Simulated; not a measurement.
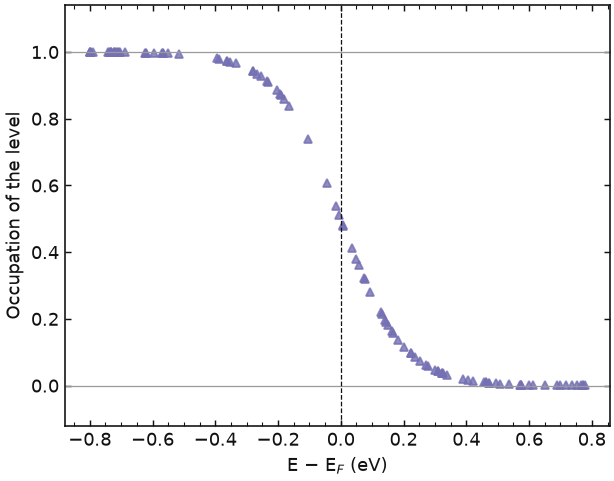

Occupations of the one-electron levels of the k mesh against their energy, from a run on DyAs, space group P4/mmm (No. 123), 4 atoms in the cell, with the program.

Q: Which smearing scheme was used (Fermi-Dirac, Gaussian, Methfessel-Paxton or cold), and about what width?

A: Fermi-Dirac smearing with a width of 0.1 eV. The occupations stay between 0 and 1 and have long exponential tails; the slope at the Fermi level is 1/(4 × width).

The run behind this (4 atoms in its input) took 3.1 min of wall time on one thread of Intel Xeon Platinum 8488C (Sapphire Rapids), with a peak memory of 0.99 GiB. The host was shared, and the program was a development build.
